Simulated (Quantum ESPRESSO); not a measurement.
# Sr2SeO (invented, started as alpha-NaFeO2): band edges, effective masses and transport, part 2 of 6

Aim: where do the bands of Sr2SeO (invented, started as alpha-NaFeO2) have their extrema, how heavy are electrons and holes, and what Seebeck coefficient follows?

Quantum ESPRESSO 7.5; DFT PBEsol, scalar-relativistic, plane waves, GBRV ultrasoft pseudopotentials.

So far, gap on the ground-state mesh (eV): step 2 (a first look on a coarse mesh) 1.99.

## (3) Relaxation

Band edges move by tens of meV for each per cent of volume, so cell and ions are relaxed before anything is read from the bands.

Contents of relax.in:

```
 &control
    calculation='vc-relax',
    prefix='x',
    outdir='./tmp',
    pseudo_dir='./pseudo',
    tprnfor=.true.,
    tstress=.true.,
    forc_conv_thr=2.0d-05,
    etot_conv_thr=1.0d-07,
    nstep=40,
 /
 &system
    ibrav=0,
    nat=4,
    ntyp=3,
    ecutwfc=45.0,
    ecutrho=270.0,
    occupations='fixed',
    nbnd=18,
 /
 &electrons
    conv_thr=1.0d-11,
    mixing_beta=0.7,
    electron_maxstep=100,
 /
 &ions
 /
 &cell
    press_conv_thr=0.1,
 /
ATOMIC_SPECIES
 O      15.9990  O.upf
 Se     78.9710  Se.upf
 Sr     87.6200  Sr.upf
CELL_PARAMETERS angstrom
     2.029396221    1.171672454    6.627981000
    -2.029396221    1.171672454    6.627981000
     0.000000000   -2.343344909    6.627981000
ATOMIC_POSITIONS crystal
 O      0.000000000   0.000000000   0.000000000
 Se     0.500000000   0.500000000   0.500000000
 Sr     0.250000000   0.250000000   0.250000000
 Sr     0.750000000   0.750000000   0.750000000
K_POINTS automatic
 9 9 9 0 0 0
```

Run with:

```
OMP_NUM_THREADS=1 mpirun -n 4 pw.x -nk 4 -in relax.in > relax.out
```

The program printed:

```text
[banner, memory and clock lines left out]
Program PWSCF v.7.5

     Message from routine setup:
     using ibrav=0 with symmetry is DISCOURAGED, use correct ibrav instead

     G-vector sticks info

     bravais-lattice index     =            0
     lattice parameter (alat)  =      13.2848  a.u.
     unit-cell volume          =     638.1197 (a.u.)^3
     number of atoms/cell      =            4
     number of atomic types    =            3
     number of electrons       =        32.00
     number of Kohn-Sham states=           18
     kinetic-energy cutoff     =      45.0000  Ry
     charge density cutoff     =     270.0000  Ry
     scf convergence threshold =      1.0E-11
     mixing beta               =       0.7000
     number of iterations used =            8  plain     mixing
     energy convergence thresh.=      1.0E-07
     force convergence thresh. =      2.0E-05
     press convergence thresh. =      1.0E-01
     Exchange-correlation= SLA  PW   PSX  PSC
                           (   1   4  10   8   0   0   0)
     nstep                     =           40

     celldm(1)=  13.284842  celldm(2)=   0.000000  celldm(3)=   0.000000
     celldm(4)=   0.000000  celldm(5)=   0.000000  celldm(6)=   0.000000

     crystal axes: (cart. coord. in units of alat)
               a(1) = (   0.288675   0.166667   0.942809 )
               a(2) = (  -0.288675   0.166667   0.942809 )
               a(3) = (   0.000000  -0.333333   0.942809 )

     reciprocal axes: (cart. coord. in units 2 pi/alat)
               b(1) = (  1.732051  1.000000  0.353553 )
               b(2) = ( -1.732051  1.000000  0.353553 )
               b(3) = (  0.000000 -2.000000  0.353553 )

     PseudoPot. # 1 for O  read from file:
     ./pseudo/O.upf
     Pseudo is Ultrasoft + core correction, Zval =  6.0
     Using radial grid of  737 points,  5 beta functions with:
                l(1) =   0
                l(2) =   0
                l(3) =   1
                l(4) =   1
                l(5) =   2
     Q(r) pseudized with  8 coefficients,  rinner =    0.900   0.900   0.900
                                                       0.900   0.900

     PseudoPot. # 2 for Se read from file:
     ./pseudo/Se.upf
     Pseudo is Ultrasoft + core correction, Zval =  6.0
     Using radial grid of  877 points,  6 beta functions with:
                l(1) =   0
                l(2) =   0
                l(3) =   1
                l(4) =   1
                l(5) =   2
                l(6) =   2
     Q(r) pseudized with  8 coefficients,  rinner =    1.300   1.300   1.300
                                                       1.300   1.300

     PseudoPot. # 3 for Sr read from file:
     ./pseudo/Sr.upf
     Pseudo is Ultrasoft + core correction, Zval = 10.0
     Using radial grid of  883 points,  6 beta functions with:
                l(1) =   0
                l(2) =   0
                l(3) =   1
                l(4) =   1
                l(5) =   2
[...]
Q(r) pseudized with  6 coefficients,  rinner =    1.400   1.400   1.400
                                                       1.400   1.400

     atomic species   valence    mass     pseudopotential
     O                 6.00    15.99900     O ( 1.00)
     Se                6.00    78.97100     Se( 1.00)
     Sr               10.00    87.62000     Sr( 1.00)

     12 Sym. Ops., with inversion, found

   Cartesian axes

     site n.     atom                  positions (alat units)
         1        O      tau(   1) = (   0.0000000   0.0000000   0.0000000  )
         2        Se     tau(   2) = (   0.0000000  -0.0000000   1.4142136  )
         3        Sr     tau(   3) = (   0.0000000  -0.0000000   0.7071068  )
         4        Sr     tau(   4) = (   0.0000000  -0.0000000   2.1213204  )

     number of k points=    85
                       cart. coord. in units 2pi/alat
        k(    1) = (   0.0000000   0.0000000   0.0000000), wk =   0.0027435
        k(    2) = (   0.0000000  -0.2222222   0.0392837), wk =   0.0164609
        k(    3) = (   0.0000000  -0.4444445   0.0785674), wk =   0.0164609
        k(    4) = (   0.0000000  -0.6666667   0.1178511), wk =   0.0164609
        k(    5) = (   0.0000000  -0.8888890   0.1571348), wk =   0.0164609
        k(    6) = (  -0.1924501  -0.1111111   0.0785674), wk =   0.0164609
        k(    7) = (  -0.1924501  -0.3333334   0.1178511), wk =   0.0329218
        k(    8) = (  -0.1924501  -0.5555556   0.1571348), wk =   0.0329218
        k(    9) = (  -0.1924501  -0.7777779   0.1964185), wk =   0.0329218
        k(   10) = (  -0.1924501   1.0000001  -0.1178511), wk =   0.0329218
        k(   11) = (  -0.1924501   0.7777779  -0.0785674), wk =   0.0329218
        k(   12) = (  -0.1924501   0.5555556  -0.0392837), wk =   0.0329218
        k(   13) = (  -0.1924501   0.3333334   0.0000000), wk =   0.0164609
        k(   14) = (  -0.3849002  -0.2222222   0.1571348), wk =   0.0164609
        k(   15) = (  -0.3849002  -0.4444445   0.1964185), wk =   0.0329218
        k(   16) = (  -0.3849002  -0.6666667   0.2357023), wk =   0.0329218
[...]
Dense  grid:    47819 G-vectors     FFT dimensions: (  72,  72,  72)

     Smooth grid:    26093 G-vectors     FFT dimensions: (  60,  60,  60)

     Check: negative core charge=   -0.000001

     Initial potential from superposition of free atoms

     starting charge      31.9384, renormalised to      32.0000

     negative rho (up, down):  1.274E-01 0.000E+00
     Starting wfcs are   34 randomized atomic wfcs

     per-process dynamical memory:    91.8 Mb

     Self-consistent Calculation

     iteration #  1     ecut=    45.00 Ry     beta= 0.70
     Davidson diagonalization with overlap
     ethr =  1.00E-02,  avg # of iterations =  2.2

     negative rho (up, down):  1.289E-01 0.000E+00

     total energy              =    -215.60563837 Ry
     estimated scf accuracy    <       0.96076360 Ry

     iteration #  2     ecut=    45.00 Ry     beta= 0.70
     Davidson diagonalization with overlap
     ethr =  3.00E-03,  avg # of iterations =  5.3

     negative rho (up, down):  1.292E-01 0.000E+00

     total energy              =    -214.74704434 Ry
     estimated scf accuracy    <       8.17286101 Ry

     iteration #  3     ecut=    45.00 Ry     beta= 0.70
     Davidson diagonalization with overlap
     ethr =  3.00E-03,  avg # of iterations =  4.1

     negative rho (up, down):  1.302E-01 0.000E+00

     total energy              =    -216.12053364 Ry
     estimated scf accuracy    <       0.24840460 Ry

     iteration #  4     ecut=    45.00 Ry     beta= 0.70
     Davidson diagonalization with overlap
[...]
Davidson diagonalization with overlap
     ethr =  4.90E-10,  avg # of iterations =  4.0

     negative rho (up, down):  1.318E-01 0.000E+00

     total energy              =    -216.17571897 Ry
     estimated scf accuracy    <       0.00000003 Ry

     iteration # 11     ecut=    45.00 Ry     beta= 0.70
     Davidson diagonalization with overlap
     ethr =  8.53E-11,  avg # of iterations =  2.2

     negative rho (up, down):  1.318E-01 0.000E+00

     total energy              =    -216.17571898 Ry
     estimated scf accuracy    <          1.5E-09 Ry

     iteration # 12     ecut=    45.00 Ry     beta= 0.70
     Davidson diagonalization with overlap
     ethr =  4.55E-12,  avg # of iterations =  4.1

     negative rho (up, down):  1.318E-01 0.000E+00

     total energy              =    -216.17571898 Ry
     estimated scf accuracy    <          8.9E-11 Ry

     iteration # 13     ecut=    45.00 Ry     beta= 0.70
     Davidson diagonalization with overlap
     ethr =  2.78E-13,  avg # of iterations =  4.0

     negative rho (up, down):  1.318E-01 0.000E+00

     total energy              =    -216.17571898 Ry
     estimated scf accuracy    <          1.6E-12 Ry

     iteration # 14     ecut=    45.00 Ry     beta= 0.70
     Davidson diagonalization with overlap
     ethr =  1.00E-13,  avg # of iterations =  1.4

     negative rho (up, down):  1.318E-01 0.000E+00

     total energy              =    -216.17571898 Ry
     estimated scf accuracy    <          5.6E-13 Ry

     iteration # 15     ecut=    45.00 Ry     beta= 0.70
     Davidson diagonalization with overlap
     ethr =  1.00E-13,  avg # of iterations =  1.0

     negative rho (up, down):  1.318E-01 0.000E+00

     End of self-consistent calculation

          k = 0.0000 0.0000 0.0000 (  3057 PWs)   bands (ev):

[...]
k = 0.0000-0.2275 0.0392 (  3088 PWs)   bands (ev):

[...]
k = 0.0000-0.4550 0.0784 (  3099 PWs)   bands (ev):

[...]
k = 0.0000-0.6825 0.1176 (  3105 PWs)   bands (ev):

[...]
k = 0.0000-0.9099 0.1568 (  3110 PWs)   bands (ev):

[...]
k =-0.1970 1.0237-0.1176 (  3120 PWs)   bands (ev):

[...]
k =-0.1970 0.7962-0.0784 (  3120 PWs)   bands (ev):

[...]
k =-0.1970 0.5687-0.0392 (  3100 PWs)   bands (ev):

[...]
k =-0.3940 1.1374-0.0784 (  3119 PWs)   bands (ev):

[...]
k =-0.3940 0.9099-0.0392 (  3124 PWs)   bands (ev):

[...]
k =-0.5910 1.2512-0.0392 (  3118 PWs)   bands (ev):

[...]
k = 0.0000 0.0000 0.1176 (  3045 PWs)   bands (ev):

[...]
k = 0.0000-0.2275 0.1568 (  3087 PWs)   bands (ev):

[...]
k = 0.0000 0.4550 0.0392 (  3100 PWs)   bands (ev):

[...]
k =-0.1970 1.2512-0.0392 (  3111 PWs)   bands (ev):

[...]
k =-0.3940-0.2275 0.2743 (  3116 PWs)   bands (ev):

[...]
k =-0.3940-0.4550 0.3135 (  3114 PWs)   bands (ev):

[...]
k =-0.5910-0.3412 0.3527 (  3118 PWs)   bands (ev):

[...]
k = 0.9850 0.1137-0.1960 (  3119 PWs)   bands (ev):

[...]
k = 0.7880 0.4550-0.1960 (  3125 PWs)   bands (ev):

[...]
k = 0.7880 0.2275-0.1568 (  3112 PWs)   bands (ev):

[...]
k = 0.5910 0.3412-0.1176 (  3109 PWs)   bands (ev):

[...]
k = 0.0000 0.0000 0.2352 (  3060 PWs)   bands (ev):

[...]
k = 0.0000-0.2275 0.2743 (  3075 PWs)   bands (ev):

[...]
k = 0.0000-0.4550 0.3135 (  3098 PWs)   bands (ev):

[...]
k =-0.1970-0.1137 0.3135 (  3091 PWs)   bands (ev):

[...]
k =-0.1970-0.3412 0.3527 (  3103 PWs)   bands (ev):

[...]
k =-0.1970 1.2512 0.0784 (  3111 PWs)   bands (ev):

[...]
k =-0.1970 1.0237 0.1176 (  3118 PWs)   bands (ev):

[...]
k =-0.3940-0.2275 0.3919 (  3116 PWs)   bands (ev):

[...]
k =-0.3940 1.5924 0.0784 (  3110 PWs)   bands (ev):

[...]
k =-0.3940 1.3649 0.1176 (  3107 PWs)   bands (ev):

[...]
k =-0.3940 1.1374 0.1568 (  3116 PWs)   bands (ev):

[...]
k = 1.1821 0.6825-0.2352 (  3117 PWs)   bands (ev):

[...]
k = 1.1821 0.4550-0.1960 (  3113 PWs)   bands (ev):

[...]
k = 0.9850 0.5687-0.1568 (  3108 PWs)   bands (ev):

[...]
k = 0.0000 0.0000 0.3527 (  3069 PWs)   bands (ev):

[...]
k =-0.0000-0.2275 0.3919 (  3083 PWs)   bands (ev):

[...]
k =-0.0000 1.5924 0.0784 (  3097 PWs)   bands (ev):

[...]
10.2771  11.3862

          k = 0.0000 1.3649 0.1176 (  3116 PWs)   bands (ev):

[...]
9.8010  11.8016

          k =-0.1970-0.1137 0.4311 (  3092 PWs)   bands (ev):

[...]
10.7652  11.7112

          k =-0.1970 1.7062 0.1176 (  3105 PWs)   bands (ev):

[...]
10.6157  11.4936

          k =-0.1970 1.4787 0.1568 (  3113 PWs)   bands (ev):

   -26.1535 -26.1115  -9.3640  -8.5404  -8.3070  -8.1715  -8.1142  -8.0928
    -7.2715  -3.4123   4.8825   5.3594   5.6338   6.1919   6.4161   6.9586
    10.2666  11.5122

          k = 1.3791 0.7962-0.1960 (  3096 PWs)   bands (ev):

   -26.1653 -26.1141  -9.3365  -8.4854  -8.2112  -8.1924  -8.1163  -8.0570
    -7.2956  -3.4702   4.8667   5.3837   5.6201   6.2798   6.4796   7.2656
    10.3103  11.6829

          k = 0.0000 0.0000 0.4703 (  3095 PWs)   bands (ev):

   -26.1854 -26.1203  -9.3132  -8.3260  -8.1232  -8.1232  -8.0494  -8.0494
    -7.4053  -3.5758   5.0960   5.4739   5.5998   5.5998   7.4380   7.4380
    10.8626  11.7988

          k = 0.0000 1.8199 0.1568 (  3088 PWs)   bands (ev):

   -26.1797 -26.1186  -9.3127  -8.3707  -8.1499  -8.1442  -8.0952  -8.0502
    -7.3534  -3.5448   4.9919   5.3557   5.6061   5.9525   7.1025   7.3906
    10.7739  11.6337

     highest occupied, lowest unoccupied level (ev):     7.6591    9.4738

!    total energy              =    -216.17571898 Ry
     estimated scf accuracy    <          2.4E-14 Ry

     The total energy is the sum of the following terms:
     one-electron contribution =     -36.98439082 Ry
     hartree contribution      =      32.76133270 Ry
     xc contribution           =     -73.16340875 Ry
     ewald contribution        =    -138.78925210 Ry

     convergence has been achieved in  15 iterations

     negative rho (up, down):  1.318E-01 0.000E+00

     Forces acting on atoms (cartesian axes, Ry/au):

     atom    1 type  1   force =     0.00000000   -0.00000000    0.00000000
     atom    2 type  2   force =     0.00000000   -0.00000000   -0.00000000
     atom    3 type  3   force =    -0.00000000   -0.00000000   -0.00000111
     atom    4 type  3   force =     0.00000000    0.00000000    0.00000111

     Total force =     0.000002     Total SCF correction =     0.000000
     SCF correction compared to forces is large: reduce conv_thr to get better values

     Computing stress (Cartesian axis) and pressure

     negative rho (up, down):  1.318E-01 0.000E+00
          total   stress  (Ry/bohr**3)                   (kbar)     P=        0.06
   0.00000051  -0.00000000   0.00000000            0.08       -0.00        0.00
  -0.00000000   0.00000051   0.00000000           -0.00        0.08        0.00
   0.00000000   0.00000000   0.00000028            0.00        0.00        0.04

     XML data file, charge density, pseudopotentials, collected wavefunctions
```

Run time: 12 min. Hardware: 4 MPI ranks of Arm Neoverse V2, shared host; peak memory 0.16 GiB.

The steps of the relaxation:

```csv
step,energy less that of the first step (eV),largest force (eV/Å),volume (Å³)
1,0.0000,2.9795,94.56
2,-0.3213,2.2199,95.25
3,-0.5716,1.4579,95.14
4,-0.7726,0.3619,93.87
5,-0.8002,0.0930,92.47
6,-0.8055,0.1091,91.70
7,-0.8104,0.0440,90.58
8,-0.8108,0.0048,90.31
9,-0.8110,0.0066,90.28
10,-0.8112,0.0108,90.30
11,-0.8114,0.0087,90.37
12,-0.8115,0.0025,90.43
13,-0.8115,0.0007,90.44
14,-0.8115,0.0000,90.44
15,-0.8107,0.0000,90.44
```

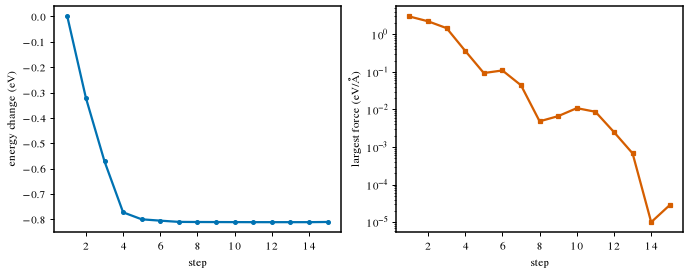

Energy and largest force along the relaxation.

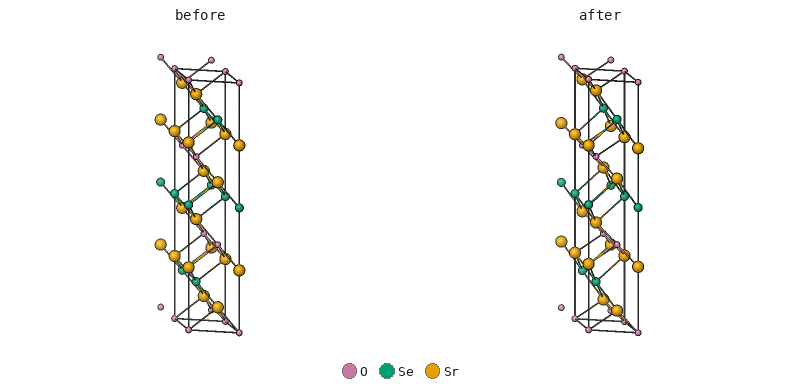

The structure before and after the relaxation, drawn at the same scale. Bonds to atoms that aren't drawn are left out.

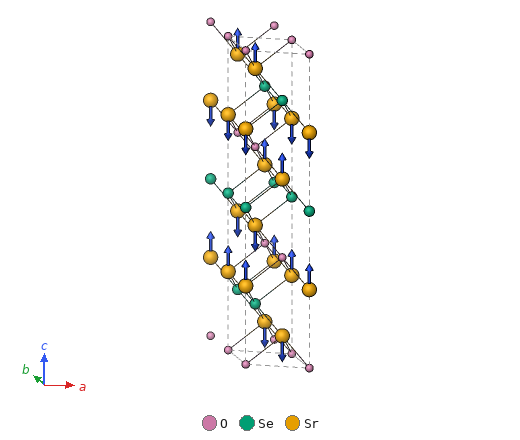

Displacements in the relaxation, exaggerated, measured against the changing cell; the longest in the cell stands for 0.27 Å. Bonds to atoms that aren't drawn are left out. 1×2×1 conventional cells are drawn. Some periodic images of atoms are drawn too.

| conventional cell, symmetrised | before | after | change |
| --- | --- | --- | --- |
| a (Å) | 4.059 | 3.965 | -2.3 % |
| b (Å) | 4.059 | 3.965 | -2.3 % |
| c (Å) | 19.884 | 19.930 | +0.2 % |
| volume (Å³/atom) | 23.64 | 22.61 | -4.4 % |

The atoms that moved most (Å, as changes of fractional coordinates times the final cell):

```csv
atom,dx,dy,dz,length
Sr4,0.000,0.000,-0.268,0.268
Sr3,0.000,0.000,0.268,0.268
```

Final coordinates:

```xyz
4
Lattice="1.9824 1.1446 6.6434 -1.9824 1.1446 6.6434 0.0000 -2.2891 6.6434" Properties=species:S:1:pos:R:3 pbc="T T T"
O     0.0000    0.0000    0.0000
Se    0.0000    0.0000    9.9651
Sr    0.0000    0.0000    5.2508
Sr    0.0000    0.0000   14.6794
```

This step gave:

```yaml
free_energy: -2941.2205 eV
energy_per_atom: -735.3051 eV
volume_per_atom: 22.61 Å³
pressure: 0.006667 GPa
gap_on_the_ground_state_mesh: 1.815 eV
```

The relaxation ends with a largest force of 2.9e-5 eV/Å.

(Part 2 of 6 ends here.)

[Launcher and loader lines and one remark on files are left out of these logs.]

[Logs are printed without paths, hosts, clocks, repeated set-up lines and the standing remarks that a program may print on its own settings, such as how far it seeks lower states.]

[Hosts, paths, dates, database ids (printed as entryN), source tags and the programs' standing remarks are cut or masked in the printed files.]
